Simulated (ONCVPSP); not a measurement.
# An ONCV potential for fluorine, from input to tests

Do these settings give a usable potential? It is generated, then checked for transferability, scattering, ghosts and hardness.

Program: ONCVPSP 4.0.1. Reference atom: PBE, scalar-relativistic, spherical and spin-unpolarised. All values are calculated.

## Step 1: Starting point

Typed settings, in words:

```
element                 : fluorine (F, Z = 9)
type                    : optimised norm-conserving Vanderbilt (ONCV)
frozen core             : [He]
valence charge          : 7
reference configuration : 2s2 2p5
partial waves           : 2s: rc 0.85 bohr, ncon 4, nbas 7, qcut 6.5 1/bohr, 2 projectors, debl 2.1 Ha; 2p: rc 1.30 bohr, ncon 4, nbas 8, qcut 9.2 1/bohr, 2 projectors, debl 2.7 Ha; d scattering state at 0.14 Ha: rc 1.20 bohr, ncon 4, nbas 7, qcut 7.3 1/bohr, 2 projectors, debl 1 Ha
local potential         : polynomial inside 0.60 bohr (lpopt 3, dvloc0 0 Ha)
core correction         : Teter function fitted to the true core (icmod 2), fcfact 0.65
```

The nodes and maxima of the atom's own shells, from an earlier all-electron run, set the scale for the radii.

All-electron outer shells of the reference configuration (PBE, scalar-relativistic, ld1.x):

| shell | level (eV) | outermost node (bohr) | outermost maximum (bohr) |
| --- | --- | --- | --- |
| 1s | -663.37 | – | 0.11 |
| 2s | -29.90 | 0.24 | 0.76 |
| 2p | -11.11 | – | 0.71 |

## Step 2: Generation

The input, F.dat:

```
# ATOM AND REFERENCE CONFIGURATION
# atsym  z   nc   nv     iexc    psfile
  F 9.00    1    2        4      upf
#
#   n    l    f
    1    0    2.00
    2    0    2.00
    2    1    5.00
#
# PSEUDOPOTENTIAL AND OPTIMIZATION
# lmax
    2
#
#   l,   rc,      ep,       ncon, nbas, qcut
    0    0.85    0.00    4    7    6.50
    1    1.30    0.00    4    8    9.20
    2    1.20    0.14    4    7    7.30
#
# LOCAL POTENTIAL
# lloc, lpopt,  rc(5),   dvloc0
    4    3    0.60    0.00
#
# VANDERBILT-KLEINMAN-BYLANDER PROJECTORs
# l, nproj, debl
    0    2    2.10
    1    2    2.70
    2    2    1.00
#
# MODEL CORE CHARGE
# icmod, fcfact, rcfact
    2    0.65    1.15
#
# LOG DERIVATIVE ANALYSIS
# epsh1, epsh2, depsh
   -3.00    5.00    0.02
#
# OUTPUT GRID
# rlmax, drl
    6.00    0.01
#
# TEST CONFIGURATIONS
# ncnf
    4
# nvcnf
#   n    l    f
    2
    2    0    2.00
    2    1    4.00
#
    2
    2    0    2.00
    2    1    3.00
#
    2
    2    0    2.00
    2    1    2.00
#
    2
    2    0    1.00
    2    1    5.00
#
```

On the command line:

```bash
oncvpsp.x < F.dat > F.out
```

What the program wrote to F.out (without the consistency checks and plot data):

```text
ONCVPSP  (Optimized Norm-Conservinng Vanderbilt PSeudopotential)
scalar-relativistic version 4.0.1

#   n    l    f        energy (Ha)
    1    0    2.00    -2.4378532E+01
    2    0    2.00    -1.0987895E+00
    2    1    5.00    -4.0834358E-01

Reference configufation results
  iterations    20
  all-electron total energy (Ha)   -9.97443626D+01

Begin loop to  construct optimized pseudo wave functions
and semi-local pseudopoentials for all angular momenta

   Wellstate for l =  0  n =  3
     eigenvalue =   1.0012
     asymptotic potential =   1.5012
     half-point radius =  2.3626

Calculating optimized projector #   1

 for l=   0

    Fraction of norm inside rc  0.430092
    Optimizing pswf for qcut=   6.48 a_B^-1,  ecut=  21.00 Ha
    Residual kinetic energy error=  2.08D-02 Ha

    Energy error per electron        Cutoff
         Ha          eV             Ha
         0.01000     0.27211       29.26
         0.00100     0.02721      142.95
         0.00010     0.00272      173.68
         0.00001     0.00027      243.13

Calculating optimized projector #   2

 for l=   0

    Fraction of norm inside rc  0.091319
    Optimizing pswf for qcut=   6.48 a_B^-1,  ecut=  21.00 Ha
    Residual kinetic energy error=  7.92D-03 Ha

    Energy error per electron        Cutoff
         Ha          eV             Ha
         0.01000     0.27211       18.97
         0.00100     0.02721       56.68
         0.00010     0.00272      142.26
         0.00001     0.00027      241.28

   Wellstate for l =  1  n =  4
     eigenvalue =   2.2917
     asymptotic potential =   2.7917
     half-point radius =  3.1685

Calculating optimized projector #   1

 for l=   1

    Fraction of norm inside rc  0.704493
    Optimizing pswf for qcut=   9.21 a_B^-1,  ecut=  42.45 Ha
    Residual kinetic energy error=  5.05D-05 Ha

    Energy error per electron        Cutoff
         Ha          eV             Ha
         0.01000     0.27211       27.99
         0.00100     0.02721       34.83
         0.00010     0.00272       40.55
         0.00001     0.00027      106.01

Calculating optimized projector #   2

 for l=   1

    Fraction of norm inside rc  0.087948
    Optimizing pswf for qcut=   9.21 a_B^-1,  ecut=  42.45 Ha
    Residual kinetic energy error=  1.56D-04 Ha

    Energy error per electron        Cutoff
         Ha          eV             Ha
         0.01000     0.27211       28.26
         0.00100     0.02721       36.56
         0.00010     0.00272       44.59
         0.00001     0.00027      132.04

   Wellstate for l =  2  n =  3
     eigenvalue =   0.1400
     asymptotic potential =   0.6400
     half-point radius = 15.7239

   Wellstate for l =  2  n =  4
     eigenvalue =   1.1400
     asymptotic potential =   1.6400
     half-point radius =  5.0949

Calculating optimized projector #   1

 for l=   2

    Fraction of norm inside rc  0.000152
    Optimizing pswf for qcut=   7.29 a_B^-1,  ecut=  26.55 Ha
    Residual kinetic energy error=  2.11D-07 Ha

    Energy error per electron        Cutoff
         Ha          eV             Ha
         0.01000     0.27211        0.30
         0.00100     0.02721        0.74
         0.00010     0.00272        3.24
         0.00001     0.00027       10.45

Calculating optimized projector #   2

 for l=   2

    Fraction of norm inside rc  0.026033
    Optimizing pswf for qcut=   7.29 a_B^-1,  ecut=  26.55 Ha
    Residual kinetic energy error=  5.93D-05 Ha

    Energy error per electron        Cutoff
         Ha          eV             Ha
         0.01000     0.27211        6.11
         0.00100     0.02721       15.06
         0.00010     0.00272       24.49
         0.00001     0.00027       34.47

Construct Vanderbilt / Kleinmman-Bylander projectors

B matrix Hermiticity error, ll=   0
   1   2    1.5488E-04

  Orthonormal projector coefficients  5.8842E+01  8.7987E+00

B matrix Hermiticity error, ll=   1
   1   2   -1.3747E-04

  Orthonormal projector coefficients -3.2024E+00 -1.7679E+00

B matrix Hermiticity error, ll=   2
   1   2    2.1777E-07

  Orthonormal projector coefficients -2.3779E+01 -5.2041E+00

Model core correction analysis
  based on d2Exc/dn_idn_j

d2excae - all-electron derivatives

   -5.476619D-02   -4.676711D-02
   -4.676877D-02   -4.516663D-02

d2excps - pseudofunction derivatives with no core correction

   -5.376071D-02   -4.835081D-02
   -4.835224D-02   -4.636682D-02

rms 2nd derivative error    1.366284E-03

amplitude prefactor, scale prefactor
    9.6241    1.2220

d2excps - pseudofunction derivatives with core correction

   -5.146226D-02   -4.821667D-02
   -4.821724D-02   -4.674836D-02

rms 2nd derivative error    2.098635E-03

Pseudoatom total energy  -23.900509

Diagnostic tests using Vanderbilt-Kleinman-Bylander pseudopotentials
  1 or more projectors used as specified by nproj input data

   l    rcore       rmatch      e in        delta e   norm test  slope test

   0   0.8532584   0.8791652  -1.0987895  -0.0000270   1.0000654   1.0001189
   0   0.8532584   0.8791652   1.0012105   0.0000056   1.0002113   1.0002113

   1   1.3047798   1.3443958  -0.4083436  -0.0000049   1.0000468   1.0000583
   1   1.3047798   1.3443958   2.2916564   0.0000275   1.0001402   1.0001402

   2   1.2071562   1.2438081   0.1400000   0.0000133   1.0000423   1.0000423
   2   1.2071562   1.2438081   1.1400000   0.0000259   1.0000615   1.0000615

 Testing for bound ghosts
   n   l    E NL Schr. Eq   E Basis Diag.   E Cutoff

   1   0       -1.098817       -1.066953    256.76

   2   1       -0.408348       -0.403086    177.48

 Testing for highly-localized positive-energy ghosts
       l    <radius>/rc     E Basis Diag.   E Cutoff

Test configuration 0

   n   l     f        eae           eps        diff
   1   0  2.0000  -24.37853201
   2   0  2.0000   -1.09878951   -1.09881653   -2.70D-05
   2   1  5.0000   -0.40834358   -0.40834846   -4.88D-06

    Total energies and differences
      AE_ref= -9.97443626D+01  AE_tst= -9.97443626D+01  dif=  0.00D+00
      PS_ref= -2.39005087D+01  PS_tst= -2.39005087D+01  dif=  0.00D+00
      PSP excitation error=  0.00D+00

Test configuration 1

   n   l     f        eae           eps        diff
   1   0  2.0000  -25.14104769
   2   0  2.0000   -1.74146106   -1.74197534   -5.14D-04
   2   1  4.0000   -1.04032161   -1.03732311    3.00D-03

    Total energies and differences
      AE_ref= -9.97443626D+01  AE_tst= -9.90317940D+01  dif=  7.13D-01
      PS_ref= -2.39005087D+01  PS_tst= -2.31889746D+01  dif=  7.12D-01
      PSP excitation error=  1.03D-03

Test configuration 2

   n   l     f        eae           eps        diff
   1   0  2.0000  -26.10145694
   2   0  2.0000   -2.49865894   -2.49696739    1.69D-03
   2   1  3.0000   -1.80083139   -1.78733012    1.35D-02

    Total energies and differences
      AE_ref= -9.97443626D+01  AE_tst= -9.76211871D+01  dif=  2.12D+00
      PS_ref= -2.39005087D+01  PS_tst= -2.17857043D+01  dif=  2.11D+00
      PSP excitation error=  8.37D-03

Test configuration 3

   n   l     f        eae           eps        diff
   1   0  2.0000  -27.24451375
   2   0  2.0000   -3.35182559   -3.34200126    9.82D-03
   2   1  2.0000   -2.67390524   -2.63668451    3.72D-02

    Total energies and differences
      AE_ref= -9.97443626D+01  AE_tst= -9.53928083D+01  dif=  4.35D+00
      PS_ref= -2.39005087D+01  PS_tst= -1.95812334D+01  dif=  4.32D+00
      PSP excitation error=  3.23D-02

Test configuration 4

   n   l     f        eae           eps        diff
   1   0  2.0000  -25.14260214
   2   0  1.0000   -1.74771231   -1.75115717   -3.44D-03
   2   1  5.0000   -1.04486635   -1.04684623   -1.98D-03

    Total energies and differences
      AE_ref= -9.97443626D+01  AE_tst= -9.83297974D+01  dif=  1.41D+00
      PS_ref= -2.39005087D+01  PS_tst= -2.24844906D+01  dif=  1.42D+00
      PSP excitation error= -1.45D-03
```

It took 3.4 s on 1 thread, shared host.

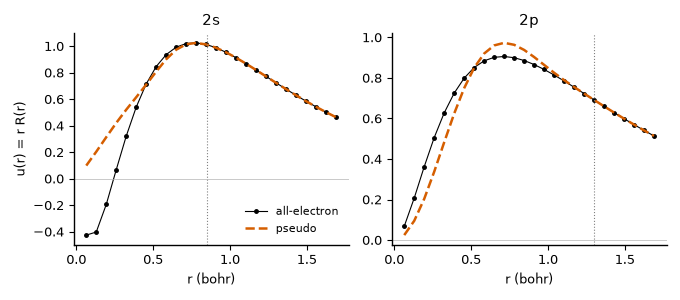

All-electron and pseudo partial waves (2s, 2p), with the matching radii dotted. The curves join 26 sampled radii.

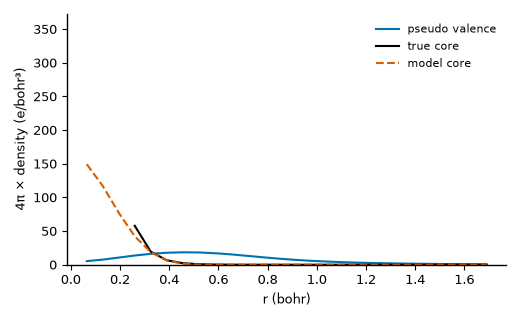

Valence density, true core and model core. The true core is left out near the nucleus, where the program caps it.

## Step 3: The configuration tests of the same run

The tests as a table, with energies relative to 2s2 2p5.

| valence configuration | charge | ΔE all-electron (eV) | error AE − PS (meV) |
| --- | --- | --- | --- |
| 2s2 2p4 | +1 | 19.390 | +28 |
| 2s2 2p3 | +2 | 57.775 | +228 |
| 2s2 2p2 | +3 | 118.412 | +879 |
| 2s1 2p5 | +1 | 38.492 | -39 |

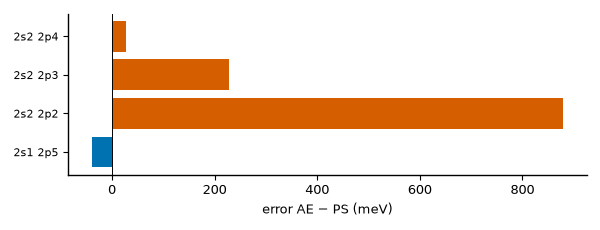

Error of the potential in each test configuration.

## Step 4: Scattering by logarithmic derivatives

Taken from the files of the generation run. The phase is arctan(r·R′/R) of the radial function R, unwrapped, with energies in Ha. A pole is an energy at which the radial function vanishes at the test radius. The pseudo phase is shifted by a multiple of π to meet the all-electron one at the reference energy. Levels narrower than the energy grid can be missing from the poles. The last column is the largest difference on the grid between −0.5 and +0.5 Ha.

```tsv
channel	radius (bohr)	reference (Ha)	poles AE	poles PS	window around the reference with phases within 0.05 rad (Ha)	largest difference near zero (rad)
s	0.86	-1.10	none	none	the whole range	0.000
p	1.32	-0.41	0.60	0.60	the whole range	0.000
d	1.22	0.14	none	none	the whole range	0.000
```

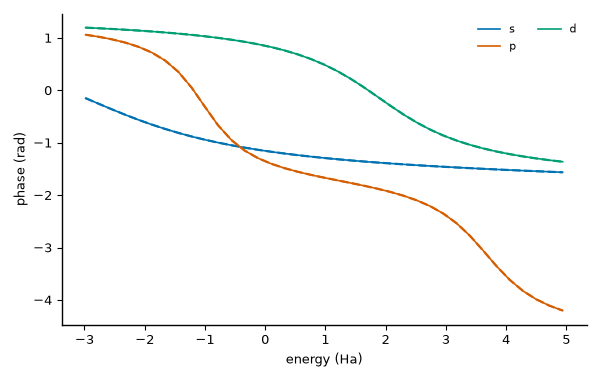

Phases by channel: all-electron solid, pseudo dashed.

## Step 5: Plane-wave cutoff and ghosts

Read off the output, the cutoffs (Ha) at which the residual kinetic energy of the hardest occupied pseudo-wave falls to 1 and 0.1 mHa per electron: 143 Ha and 174 Ha.

The program's own ghost test: no bound ghost flagged; no localised positive-energy state flagged.

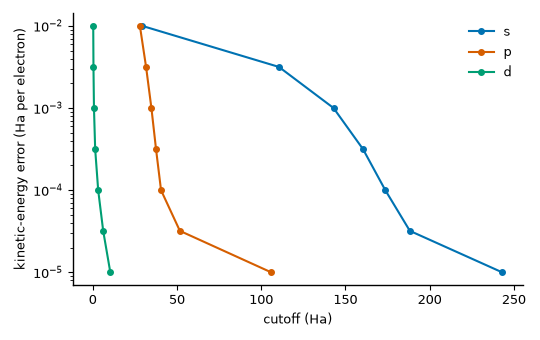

Convergence profile of the first projector's wave in each channel.

## Step 6: Results

| quantity | value |
| --- | --- |
| cutoffs for 1 and 0.1 mHa per electron, occupied waves | 143 Ha and 174 Ha |
| bound ghosts | none found |
| GHOST(+) flags | none at low energy |
| largest test error (AE − PS) | +879 meV, for 2s2 2p2 |
| largest phase difference near zero energy, channels read | 0.000 rad |
| rms error of d²Exc/dn², without and with the model core | 1.37 and 2.10 mHa |

In words: By total energies transferability is poor: the largest error is 879 meV on 118.4 eV, for 2s2 2p2. That test lies far up in energy; among those under 40 eV, nearer to bonding, the largest error is 39 meV. By its cutoff, 143 Ha for the looser tolerance, it is very hard. At the looser tolerance the 2s wave is the slowest; 2p needs 35 Ha. The program's ghost test flags no bound state. Near zero energy the phases of the channels with partial waves agree within 0.001 rad. These are tests on the free atom; a crystal test is still owed.
